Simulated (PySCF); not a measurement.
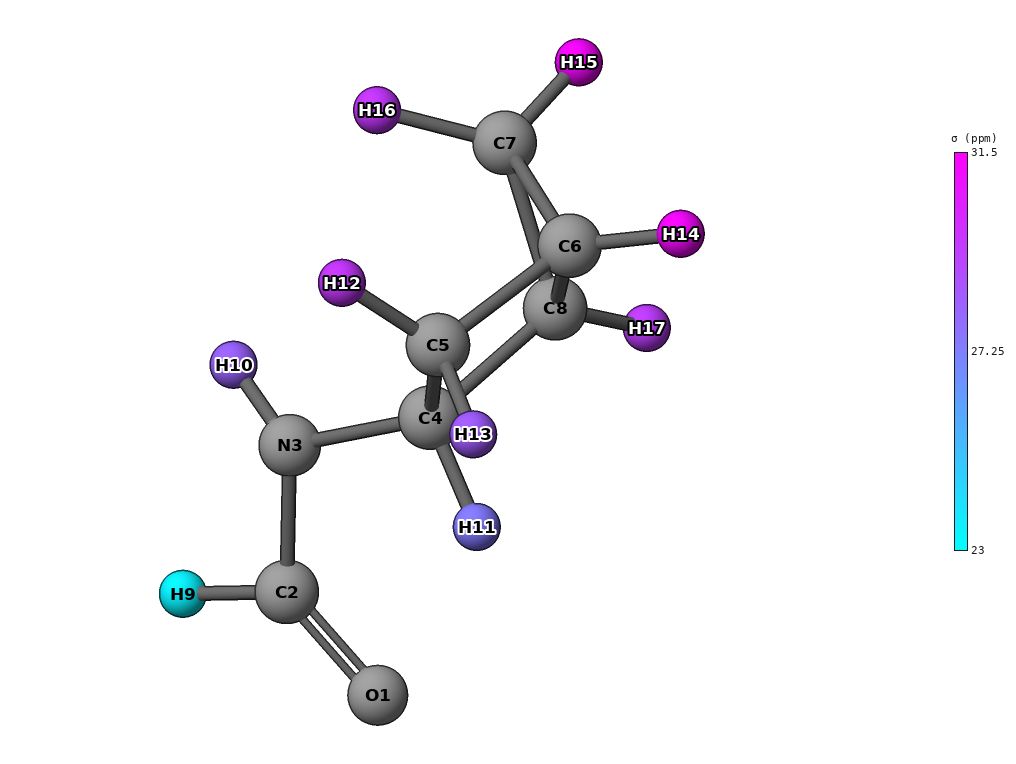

Atoms are coloured by their isotropic NMR shieldings (H only, the others grey). Geometry: a frame of a GFN2-xTB molecular-dynamics simulation, not a minimum. Properties computed with GIAO PBE0/pcSseg-1 NMR shielding, non-relativistic, gas phase (PySCF 2.14.0).

Question: Which H atom is the most shielded (lowest chemical shift)?

Answer: H15 (31.20 ppm).

Question: Which H atom is the least shielded (highest chemical shift)?

Answer: H9 (23.43 ppm).

Question: How wide is the range of H shifts?

Answer: 7.77 ppm.

List the isotropic NMR shieldings of the H atoms.

```csv
atom,σ (ppm)
H9,23.43
H10,28.15
H11,27.41
H12,29.60
H13,28.39
H14,31.14
H15,31.20
H16,29.59
H17,29.38
```

The PBE0/pcSseg-1 NMR shielding run behind this (17 atoms in its input) took 69 s of wall time on one thread (processor not recorded).
